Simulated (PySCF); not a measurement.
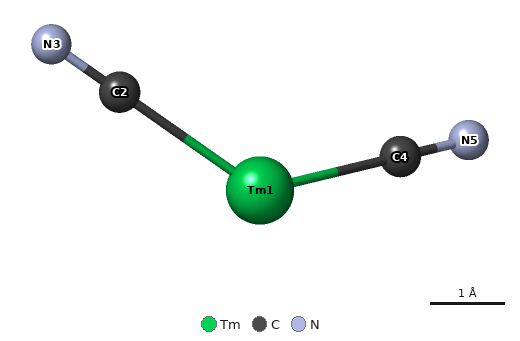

This is the input geometry for a relaxation of TmC$_{2}$N$_{2}$ (charge +1). Style: ball-and-stick. Shown at a tilt.

These are results of RKS PBE0, Tm lcecp-1-SVP with ECP58, C def2-SVP, N def2-SVP; non-relativistic Hamiltonian with scalar-relativistic core potentials; density fitting in PySCF, not measurements.

Input file:
```
mol = gto.M(atom='''
Tm     0.00000     0.00000    -0.29168
C      2.19380    -0.00000     0.69012
N      3.26180    -0.00000     1.16802
C     -2.19380     0.00000     0.69012
N     -3.26180     0.00000     1.16802''',
    basis={'Tm': 'lcecp-1-SVP', 'C': 'def2-SVP', 'N': 'def2-SVP'},
    ecp={'Tm': 'lcecp-1-SVP'},
    charge=1, spin=0)
mf = dft.RKS(mol, xc='PBE0')
mf.grids.atom_grid = (50, 194)  # f atoms: at least (60, 302), unpruned
mf = mf.density_fit()  # Tm AutoAux, C def2-universal-JKFIT, N def2-universal-JKFIT
mf.conv_tol = 1e-08; mf.max_cycle = 55
mf.kernel(dm0)
# quasi-Newton relaxation in Cartesian coordinates to a largest gradient under 0.00045 Eh/bohr, steps kept in the point group
```

Command:
```bash
OMP_NUM_THREADS=2 python run.py
```

> Where does the relaxation end?

The largest moves after the best rigid fit, 0.45 Å, are those of N3 and N5. Largest moves by element: N 0.45 Å, C 0.37 Å, Tm 0.26 Å. Near-neighbour distances that change, for instance: Tm1–C2 2.403 → 2.215 Å. Among the angles between lasting bonds that change: C2–Tm1–C4 131.8° → 111.1°, Tm1–C2–N3 180.0° → 176.2°. The energy falls by 10.9 kcal/mol in 14 geometry steps. The largest force component goes from 1.5 to 0.0065 eV/Å.

Final geometry:

```xyz
5

Tm    0.0000    0.0000   -0.5557
C     1.8268    0.0000    0.6973
N     2.8313    0.0000    1.2928
C    -1.8268    0.0000    0.6973
N    -2.8313    0.0000    1.2928
```

The end point in the same view:

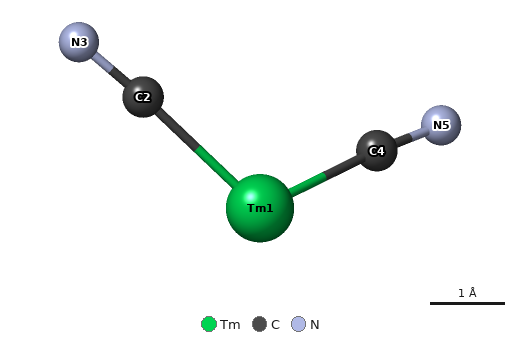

The PySCF run behind this (5 atoms in its input) took 32 s (wall time) on 2 threads of Arm Neoverse V2. The host was shared, so the time is rough.
